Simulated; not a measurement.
Single-point calculation of Pt

System: Pt (Fm-3m, 3 atoms in the cell).
Method: DFT PBE, scalar-relativistic, plane waves, PAW, no spin polarisation.

The structure was made by a generator, so it may or may not be a known phase. Figures and captions count atoms from 1; the log counts them from 0 in places.

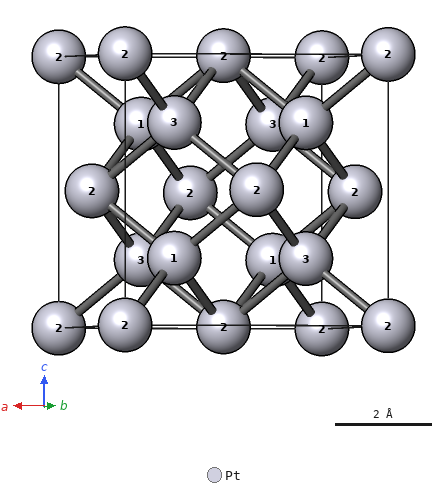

**Figure 1.** The input geometry (ball-and-stick view of the cell 4 times as large as that of the calculation, set on its symmetry axes, seen at an oblique angle; atoms are numbered from 1 in the order of the input). An atom can appear more than once, as a periodic image.

### Input file
```yaml
crystal:
  lattice:
    - [0.0, 2.83525927, 2.83525927]
    - [2.83525927, 0.0, 2.83525927]
    - [2.83525927, 2.83525927, 0.0]
  atoms:
    - { symbol: Pt, position: [0.25, 0.25, 0.25] }
    - { symbol: Pt, position: [0.0, 0.0, 0.0] }
    - { symbol: Pt, position: [0.75, 0.75, 0.75] }
basis:
  ecutwfc: 420
kpoints:
  mp_grid: { grid: [6, 6, 6] }
hamiltonian:
  xc: pbe
scf:
  occupations: { method: gaussian, width: 0.1 }
  lower_state_search: "off"
output:
  forces: true
  stress: true
  eigenvalues: true
```

Launched with:
```bash
dft run input.yaml --threads 1 --pin off --max-ram 2560MiB --backend cpu --events-out ev --progress --plain --runs-dir out
```

### The program's output
```
Engine: dft, x86_64-unknown-linux-gnu
Pseudopotentials: kind: paw
Pseudopotential: Pt, paw, valence charge 18, recommended cutoff 420 eV (normal), Pt.paw
Functional definition: PBE
  parameter kappa = 0.804
  parameter beta = 0.06672455060314922
  exchange = pbe_x(kappa = kappa, mu = beta*pi^2/3)
  correlation = pbe_c(beta = beta)
Crystal: 3 atoms, lattice volume = 45.584 Å³
Basis set: ecut = 420 eV, 893 PW (Γ), exchange–correlation on 54×54×54 points (8 copies of the dense FFT grid, shifted against one another)
Bands: 33, of which v1, the nominal top of the filled ones, is band 27 counted from 1 (26 counted from 0)
Symmetry: 48 space group operations
Space group: Fm-3m (ITA 225), of the structure as read, at distance tolerance 3.6e-5 Å
k-points: 16 of 216
Non-local potential: Pt, projectors of the file, l = 0: 3, l = 1: 2, l = 2: 2, l = 3: 1
PAW form: soft (Blöchl's): semilocal exchange-correlation on the pseudo side does not see the compensation charge
PAW one-centre angular grid: Pt, 590 points (default); XC on 64 Gauss nodes
Initial density: superposition of atomic densities (neutral atoms: chi_scale 0, normalization atom), corrected by the library's trained network
Initial wavefunctions: pseudopotential atomic-orbital guess
Functional: x = pbe(κ = 0.804, μ = 0.2195149727645171), c = pbe(β = 0.06672455060314922)
SCF iter   1: F=—  HF=-37566.062396 eV  |F-HF|=—  |Δ(HF+E_count)|=         —  Δρ=8.37e-3  dr2=2.57e-2  ethr=1.77e-3  ⟨swp⟩=6.1  Hψ=2041  notcnv=0  defer=2
preconditioner: auto → LDOS  [metal: Δε(μ)=0.023 eV  Ē_g=9.936 eV  σ=0.100 eV  W_gap=0.13  n_scr=14 (ndim 8)  ℏωp=30.1 eV  f_vac=0.016  D(μ)=6.04/eV (n_scr^D=88)  β→1.0]
SCF iter   2: F=—  HF=-37566.060733 eV  |F-HF|=—  |Δ(HF+E_count)|=   1.66e-3  Δρ=2.98e-3  dr2=6.56e-3  ethr=4.77e-5  ⟨swp⟩=1.9  Hψ=723  notcnv=0  defer=4
SCF iter   3: F=—  HF=-37566.060078 eV  |F-HF|=—  |Δ(HF+E_count)|=   6.55e-4  Δρ=2.00e-3  dr2=2.86e-3  ethr=1.21e-5  ⟨swp⟩=2.4  Hψ=745  notcnv=0  defer=4
SCF iter   4: F=—  HF=-37566.059666 eV  |F-HF|=—  |Δ(HF+E_count)|=   4.12e-4  Δρ=9.45e-4  dr2=5.62e-4  ethr=5.30e-6  ⟨swp⟩=2.8  Hψ=843  notcnv=0  defer=4
SCF iter   5: F=—  HF=-37566.059545 eV  |F-HF|=—  |Δ(HF+E_count)|=   1.21e-4  Δρ=1.25e-4  dr2=7.77e-6  ethr=1.04e-6  ⟨swp⟩=2.0  Hψ=724  notcnv=0  defer=4
SCF iter   6: F=—  HF=-37566.059549 eV  |F-HF|=—  |Δ(HF+E_count)|=   3.71e-6  Δρ=2.38e-5  dr2=3.33e-7  ethr=1.44e-8  ⟨swp⟩=2.0  Hψ=753  notcnv=0  defer=4
SCF iter   7: F=-37566.059549 eV  HF=-37566.059549 eV  |F-HF|=1.89e-10  |Δ(HF+E_count)|=   4.68e-8  Δρ=4.76e-6  dr2=9.52e-9  ethr=1.85e-10  ⟨swp⟩=8.6  Hψ=2089  notcnv=0
SCF 1 converged in 7 iterations: F = -37566.059549 eV  dr2 = 9.52e-9
  greatest PAW one-centre occupation: 1.000 electrons in one spin orbital (limit 2), on the Pt atom at site 1 (counted from 0), in its partial waves of l = 0
```

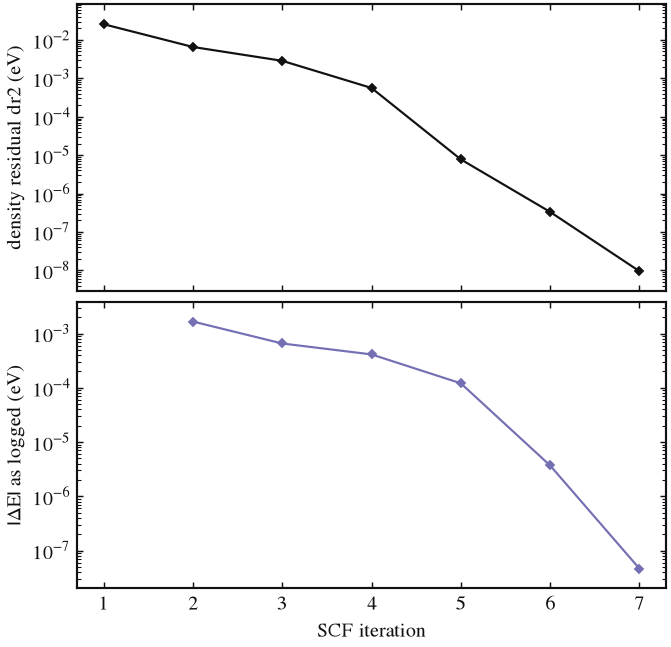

**Figure 2.** Convergence of the self-consistent field: density residual dr2 and size of the energy change against the SCF iteration. The residual falls at every step.

```
SCF converged after 7 iterations
Free energy (F): -37566.059549 eV
Harris-Foulkes:  -37566.059549 eV  (|F-HF|=1.89e-10)
Internal energy: -37566.027825 eV  (E = F + TS)
E sigma→0 (E₀):  -37566.043687 eV
Entropy (-TS):   -0.031724 eV (-10.575 meV/atom)
Fermi energy:    23.402083 eV
--- Per-component energies (eV) ---
  E_band       = -412.294175
  E_kinetic    = 1935.190516
  E_local      = -4981.047571  (includes V_loc(G=0)·N_el)
  E_nonlocal   = 601.490649
  E_hartree    = 1910.637625
  E_xc         = -792.355081
  E_vxc        = -917.926978  (∫ρ·V_xc dr)
  E_paw        = -28365.376845  (= ΣΔE_a)
  E_vpaw       = -871.281392  (= ΣTr[D̂ρ^β])
  E_aug_tail   = 0.000567  (compensation charges beyond the density's cutoff)
  E_ewald      = -7874.567685
  E_smearing   = -0.031724  (= −TS)
  E_closure    = -0.000000  (closes the sum)
  Σ components = -37566.059549   (vs F -37566.059549, Δ=0.00e0)
--- Forces (eV/Å), atoms counted from 1 ---
  atom   1  Pt    -0.00000000     0.00000000    -0.00000000
  atom   2  Pt    -0.00000000     0.00000000    -0.00000000
  atom   3  Pt    -0.00000000    -0.00000000    -0.00000000
  max |Σ_I F_I| component: 7.40e-17 eV/Å
--- Stress (GPa, compression-positive) ---
       64.633660       0.000000       0.000000
        0.000000      64.633660      -0.000000
        0.000000      -0.000000      64.633660
  P = ⅓ Tr σ = 64.6337 GPa (646.337 kbar)
--- Band table (eV; the first three rows and the last of 16) ---
  k-point 0: bands = ["-75.7469", "-75.2792", "-75.2706", "-30.1988", "-30.1988", "-30.1988", "-29.6562", "-29.6562", "-29.6562", "-29.3352", "-29.3352", "-29.3352", "12.9387", "15.8625", "15.8625", "17.8294", "17.8294", "17.8294", "17.9372", "17.9372", "17.9372", "22.5102", "22.5102", "22.8075", "22.8075", "22.8075", "23.2635", "23.2635", "31.5757", "32.1830", "33.6180", "33.6180", "33.6180"]
  k-point 1: bands = ["-75.7440", "-75.2805", "-75.2722", "-30.2174", "-30.2174", "-30.2080", "-29.6342", "-29.6342", "-29.5999", "-29.3843", "-29.3384", "-29.3384", "13.4425", "16.1129", "16.1129", "17.0971", "17.4538", "17.4538", "18.4141", "18.4141", "18.6954", "21.8759", "22.0175", "22.0175", "22.4882", "22.4882", "23.4781", "23.4781", "29.7140", "31.9900", "32.9935", "32.9935", "33.9301"]
  k-point 2: bands = ["-75.7381", "-75.2826", "-75.2762", "-30.2507", "-30.2507", "-30.2031", "-29.5933", "-29.5933", "-29.5337", "-29.4590", "-29.3451", "-29.3451", "14.7266", "16.7785", "16.7785", "16.8115", "17.1353", "17.1353", "18.6134", "18.9718", "18.9718", "20.7121", "20.7616", "20.7616", "22.3844", "22.3844", "23.4431", "23.4431", "26.2318", "32.1578", "32.3724", "32.3724", "33.8212"]
  k-point 15: bands = ["-75.7312", "-75.2851", "-75.2809", "-30.3497", "-30.2812", "-30.1363", "-29.6863", "-29.4689", "-29.4592", "-29.4371", "-29.3845", "-29.3695", "15.6848", "16.1023", "16.1185", "17.1706", "17.2670", "18.1520", "18.6081", "19.1416", "19.5944", "20.7425", "21.1389", "21.1766", "22.3910", "23.2051", "23.9308", "24.3189", "24.4375", "25.0083", "25.2874", "33.7003", "35.0252"]
```

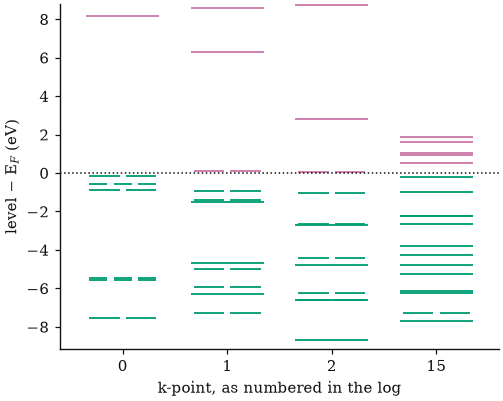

**Figure 3.** Kohn–Sham levels near the Fermi level (dotted) at the few k-points that the log prints; levels within 0.02 eV of each other stand side by side. The system is metallic on the full mesh.

### Key numbers

```csv
quantity,value
outcome,converged
space group (tolerance 0.01 Å),Fm-3m (225)
electrons treated,54
free energy,−37566.0595 eV
Fermi energy,23.402 eV
gap on the k-point mesh,none (metallic)
pressure,64.63 GPa
largest force (length of the vector),under 0.001 eV/Å
hardware,"1 thread of Intel Xeon @ 2.50GHz (Skylake/Cascade Lake), 189 GiB of memory available, shared host"
wall time,2.9 s
peak memory,0.32 GiB
```

### Notes

Spin–orbit coupling is left out, which matters for Pt. The cell is under a pressure of 65 GPa at this level, so it is not at its equilibrium volume.
